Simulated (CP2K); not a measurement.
# A workflow on H5OPSi (SMILES OP[SiH3])

We compute a geometry optimisation (GFN2-xTB), then the harmonic vibrations of H5OPSi. 

The results are computed with CP2K 2026.2.

### Step 1. The molecule

H5OPSi has 8 atoms, charge 0, and is taken as a singlet. SMILES: `OP[SiH3]`. Geometry: a GFN2-xTB relaxation, a rough one for these elements and not checked as a minimum. The run starts from this shape.

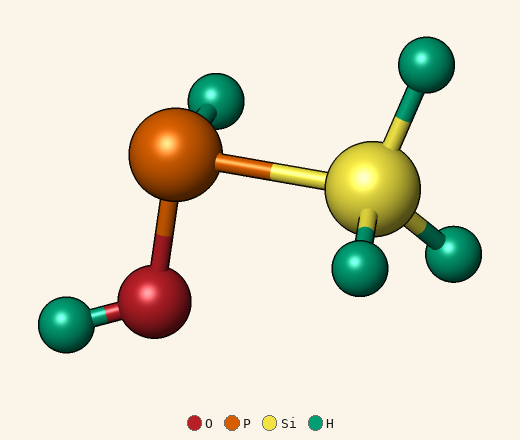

Viewed from a chosen angle; oxygen red, phosphorus orange, silicon yellow, hydrogen teal.

### Step 2. A geometry optimisation at GFN2-xTB (run 1)

molecule.xyz

```xyz
8

O     -1.125160     0.233630    -1.367330
P     -0.437750     1.131880    -0.156860
Si     0.544170    -0.613460     0.855860
H     -1.904680     0.651610    -1.739920
H      0.713500     1.526140    -0.857230
H      1.460440    -0.069340     1.859650
H      1.271910    -1.468340    -0.084890
H     -0.522430    -1.392130     1.490720
```

job.inp

```
&GLOBAL
  PROJECT_NAME job
  RUN_TYPE GEO_OPT
  PRINT_LEVEL LOW
&END GLOBAL

! ionic moves
&MOTION
  &GEO_OPT
    OPTIMIZER LBFGS
    MAX_ITER 100
    MAX_FORCE 1.0E-04
    RMS_FORCE 6.7E-05
  &END GEO_OPT
  &PRINT
    &TRAJECTORY
      &EACH
        GEO_OPT 1
      &END EACH
    &END TRAJECTORY
    &FORCES ON
      &EACH
        GEO_OPT 1
      &END EACH
    &END FORCES
    &RESTART OFF
    &END RESTART
    &RESTART_HISTORY OFF
    &END RESTART_HISTORY
  &END PRINT
&END MOTION

&FORCE_EVAL
  METHOD Quickstep
  &DFT
    CHARGE 0
    MULTIPLICITY 1
    &QS
      METHOD XTB
      EPS_DEFAULT 1.0E-10
      &XTB
        GFN_TYPE TBLITE
        &TBLITE
          METHOD GFN2
        &END TBLITE
        CHECK_ATOMIC_CHARGES F
      &END XTB
    &END QS
    ! isolated system
    &POISSON
      PERIODIC NONE
      POISSON_SOLVER ANALYTIC
    &END POISSON
    ! SCF settings
    &SCF
      SCF_GUESS ATOMIC
      EPS_SCF 1.0E-07
      MAX_SCF 150
      ADDED_MOS 4
      &DIAGONALIZATION
        ALGORITHM STANDARD
      &END DIAGONALIZATION
      &MIXING
        METHOD DIRECT_P_MIXING
        ALPHA 0.4
      &END MIXING
      &SMEAR ON
        METHOD FERMI_DIRAC
        ELECTRONIC_TEMPERATURE [K] 300
      &END SMEAR
    &END SCF
    ! extra output
    &PRINT
      &MOMENTS
        PERIODIC F
        REFERENCE COM
        MAX_MOMENT 1
      &END MOMENTS
      &MULLIKEN OFF
      &END MULLIKEN
      &HIRSHFELD OFF
      &END HIRSHFELD
    &END PRINT
  &END DFT
  ! atoms, cell and kinds
  &SUBSYS
    ! vacuum box
    &CELL
      ABC [angstrom] 15.4 15 15.6
      PERIODIC NONE
    &END CELL
    &TOPOLOGY
      COORD_FILE_NAME molecule.xyz
      COORD_FILE_FORMAT XYZ
      &CENTER_COORDINATES
      &END CENTER_COORDINATES
    &END TOPOLOGY
  &END SUBSYS
&END FORCE_EVAL
```

The run is started by

```console
$ OMP_NUM_THREADS=1 cp2k.psmp -i job.inp -o job.out
```

The log of the run, cut to the lines that bear on the results:

```text
CP2K| version string:                                       CP2K version 2026.2
[...]
 GLOBAL| Method name                                                        CP2K
[...]
 GLOBAL| Run type                                                        GEO_OPT
[...]
 OPT| Total energy [hartree]                                      -10.8854025081
[...]
  Fermi energy:                                                -0.24452439678504
[...]
 TB_DIPOLE| Moment [Debye]          0.23342698      -0.63942441       0.81053501
 TB_DIPOLE| Derivative [a.u.]       0.00000000       0.00000000       0.00000000
 ENERGY| Total FORCE_EVAL ( QS ) energy [hartree]            -10.885403005890719
[...]
```

Run time: 0.38 s. Hardware: 1 thread of Arm Neoverse V2, shared host.

Step by step:

```
step  energy from the first frame kept (eV)  largest force (eV/Å)
   1                                 0.0000                0.0110
   2                                 0.0000                0.0064
   3                                 0.0000                0.0065
   4                                 0.0000                0.0075
   5                                 0.0000                0.0056
   6                                 0.0000                0.0056
```

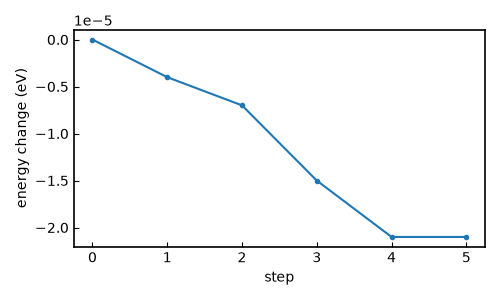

Energy along the run.

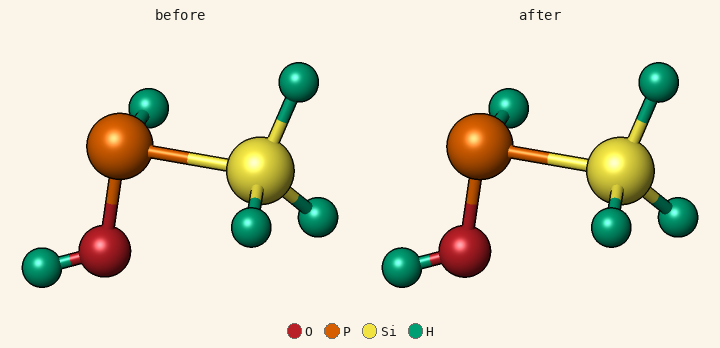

Before and after, at one scale.

After the run. Bond lengths: O1–P2 1.658 Å, P2–Si3 2.244 Å, O1–H4 0.960 Å, P2–H5 1.405 Å, Si3–H6 1.464 Å, Si3–H7 1.465 Å, Si3–H8 1.465 Å. Angles: O1–P2–Si3 95.2°, O1–P2–H5 97.3°, Si3–P2–H5 94.9°, P2–O1–H4 112.4°, P2–Si3–H6 107.0°, P2–Si3–H7 112.4°, P2–Si3–H8 106.8°, H6–Si3–H7 110.3°, H6–Si3–H8 110.9°, H7–Si3–H8 109.3°.

### Step 3. The harmonic vibrations at GFN2-xTB (run 2)

molecule.xyz

```xyz
8

O      6.796513     7.703827     6.371744
P      7.483764     8.601740     7.583886
Si     8.466385     6.856601     8.596375
H      6.018518     8.124987     6.000252
H      8.634953     8.996742     6.882799
H      9.382591     7.403021     9.599511
H      9.194384     6.002772     7.654900
H      7.399852     6.079101     9.231613
```

molecule.inp

```
&GLOBAL
  PROJECT_NAME molecule
  RUN_TYPE VIBRATIONAL_ANALYSIS
  PRINT_LEVEL LOW
&END GLOBAL

&FORCE_EVAL
  METHOD QUICKSTEP
  &DFT
    &QS
      METHOD XTB
      EPS_DEFAULT 1.0E-10
      &XTB
        GFN_TYPE TBLITE
        &TBLITE
          METHOD GFN2
        &END TBLITE
        CHECK_ATOMIC_CHARGES F
      &END XTB
    &END QS
    &POISSON
      PERIODIC NONE
      POISSON_SOLVER ANALYTIC
    &END POISSON
    &SCF
      SCF_GUESS ATOMIC
      EPS_SCF 1.0E-08
      MAX_SCF 150
      ADDED_MOS 4
      &DIAGONALIZATION
        ALGORITHM STANDARD
      &END DIAGONALIZATION
      &MIXING
        METHOD DIRECT_P_MIXING
        ALPHA 0.4
      &END MIXING
      &SMEAR ON
        METHOD FERMI_DIRAC
        ELECTRONIC_TEMPERATURE [K] 300
      &END SMEAR
    &END SCF
    &PRINT
      &MOMENTS
        PERIODIC F
        REFERENCE COM
        MAX_MOMENT 1
      &END MOMENTS
      &MULLIKEN OFF
      &END MULLIKEN
      &HIRSHFELD OFF
      &END HIRSHFELD
    &END PRINT
  &END DFT
  &SUBSYS
    &CELL
      ABC 15.4 15 15.6
      PERIODIC NONE
    &END CELL
    &TOPOLOGY
      COORD_FILE_NAME molecule.xyz
      COORD_FILE_FORMAT XYZ
      &CENTER_COORDINATES
      &END CENTER_COORDINATES
    &END TOPOLOGY
  &END SUBSYS
&END FORCE_EVAL

&VIBRATIONAL_ANALYSIS
  DX 0.02
  INTENSITIES T
  NPROC_REP 1
  &PRINT
    &PROGRAM_RUN_INFO ON
    &END PROGRAM_RUN_INFO
  &END PRINT
&END VIBRATIONAL_ANALYSIS
```

The run is started by

```console
$ OMP_NUM_THREADS=1 cp2k.psmp molecule.inp > molecule.out
```

The log of the run, cut to the lines that bear on the results:

```text
CP2K| version string:                                       CP2K version 2026.2
[...]
 GLOBAL| Method name                                                        CP2K
[...]
 GLOBAL| Run type                                           VIBRATIONAL_ANALYSIS
[...]
  Dipole moment [Debye]
[... 68 lines left out ...]
 VIB| Hessian in cartesian coordinates (mass weighted)
[...]
 VIB|Frequency (cm^-1)  1.0254672012E+03    2.2000923821E+03    2.2473240138E+03
 VIB|IR int (KM/Mole)   4.1792113928E+01    1.4160667269E+02    8.8582031598E+00
[...]
 VIB|Frequency (cm^-1)  2.2510718097E+03    2.2574370689E+03    3.5735984181E+03
 VIB|IR int (KM/Mole)   1.9315567454E+02    2.3624062763E+02    1.2728243145E+02
[...]
```

Run time: 1.4 s. Hardware: 1 thread of Arm Neoverse V2, shared host.

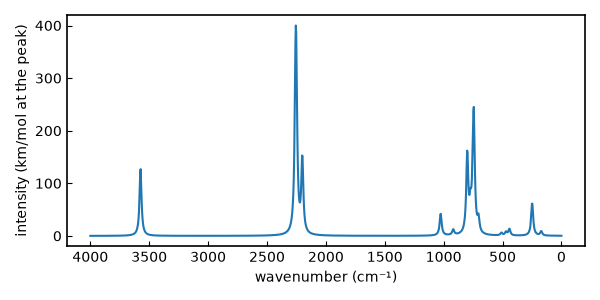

Harmonic infrared spectrum, unscaled, lines broadened by 10 cm⁻¹.

### Step 4. What came out

| quantity | value |
| --- | --- |
| run 1, GFN2-xTB: total energy at the end | -10.88540 Eh |
| run 1, GFN2-xTB: dipole moment (from atomic charges alone) | 1.06 D |
| run 2, GFN2-xTB: lowest harmonic wavenumber | 84 cm⁻¹ |
| run 2, GFN2-xTB: highest harmonic wavenumber | 3574 cm⁻¹ |
| run 2, GFN2-xTB: zero-point energy | 120.7 kJ/mol |

What this shows: The optimisation (run 1, GFN2-xTB) took 5 steps and changed the energy by -0.000 eV. All 18 modes are real, so the shape is a minimum at this level.
